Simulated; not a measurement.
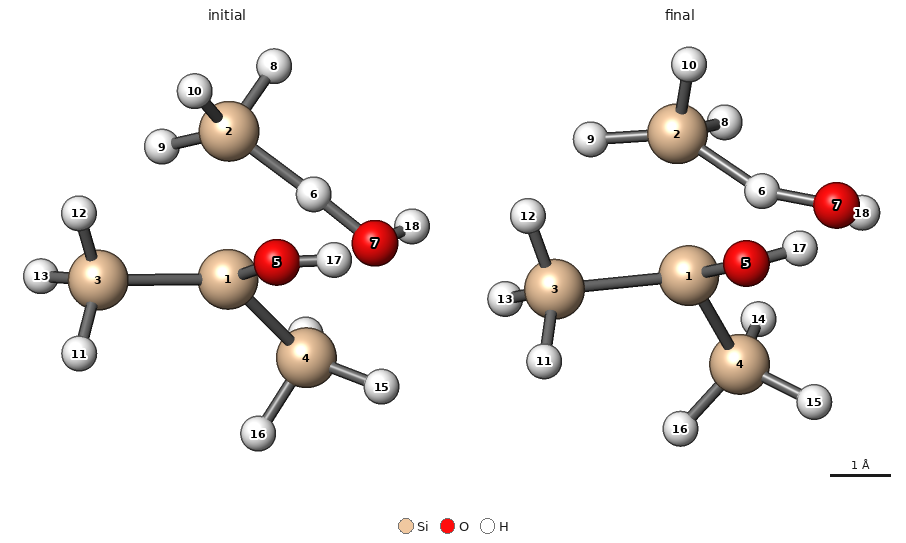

The structure of Si4H12O2 before (left) and after (right) a constrained relaxation, at one scale.

A ball-and-stick model, seen at a tilt.

The reaction that was planned forms Si1–O7, Si2–H6 and breaks Si1–Si2, H6–O7 (atoms numbered from 1 in input order).

Theory: RKS PBE0-D4/def2-SVP.

Input file:
```yaml
crystal:
  periodic: [false, false, false]
  atoms:
    - {symbol: Si, position_ang: [-0.266700, 0.551500, -0.382100]}
    - {symbol: Si, position_ang: [1.395300, -1.605700, -0.125900]}
    - {symbol: Si, position_ang: [-0.676400, 0.462200, -2.669400]}
    - {symbol: Si, position_ang: [-1.501300, 0.542500, 1.600300]}
    - {symbol: O, position_ang: [0.791600, 1.795300, -0.362000]}
    - {symbol: H, position_ang: [0.969000, -0.581300, 1.241200]}
    - {symbol: O, position_ang: [0.611100, 0.179500, 2.242400]}
    - {symbol: H, position_ang: [2.322100, -2.400600, 0.702300]}
    - {symbol: H, position_ang: [0.442500, -2.598300, -0.636800]}
    - {symbol: H, position_ang: [2.232600, -1.216800, -1.265300]}
    - {symbol: H, position_ang: [-1.540700, 1.552600, -3.142100]}
    - {symbol: H, position_ang: [0.519500, 0.502500, -3.517000]}
    - {symbol: H, position_ang: [-1.377000, -0.788400, -2.983400]}
    - {symbol: H, position_ang: [-1.724400, -0.770300, 2.205500]}
    - {symbol: H, position_ang: [-1.266300, 1.684500, 2.480400]}
    - {symbol: H, position_ang: [-2.880700, 0.841400, 1.089500]}
    - {symbol: H, position_ang: [1.151900, 2.122400, 0.459400]}
    - {symbol: H, position_ang: [0.798000, -0.273100, 3.062800]}
basis:
  gaussian: {orbitals: def2-SVP}
hamiltonian: {xc: pbe0, dispersion: d4}
relax: {f_tol: 0.04, max_steps: 150, escape_saddle: false, constraints: [{distance: [0, 6]}, {distance: [1, 5]}, {distance: [0, 1]}, {distance: [5, 6]}]}
```

Command:
```bash
dft run in.yaml --threads 4 --pin off --events-out ev --progress --plain --max-ram 46080MiB --backend cuda --devices 0, --max-vram 37GiB
```

Question: Summarise the run.

Answer: The atom that moves furthest after the best rigid fit is H8 (1.15 Å). Largest moves by element: H 1.15 Å, O 0.97 Å, Si 0.36 Å. Near-neighbour distances that change, for instance: Si4–O7 2.237 → 3.272 Å, Si1–H6 2.334 → 2.081 Å, Si4–H14 1.463 → 1.496 Å, Si4–H15 1.461 → 1.493 Å. Bond angles that change, for instance: H6–Si2–H10 126.0° → 99.3°, H6–Si2–H9 120.4° → 143.5°, Si3–Si1–Si4 137.9° → 118.5°. The energy falls by 17.6 kcal/mol in 19 accepted moves (22 points after the start). The largest force component left free by the constraints goes from 0.81 to 0.035 eV/Å. The line search rejected the trial steps at points 9, 17, 19 of the run, counted from 0.

The PBE0-D4/def2-SVP run behind this (18 atoms in its input) took 23 s on one NVIDIA H100 GPU, with 4 threads of AMD EPYC 7R13. The host and GPU were shared, and the program was a development build.
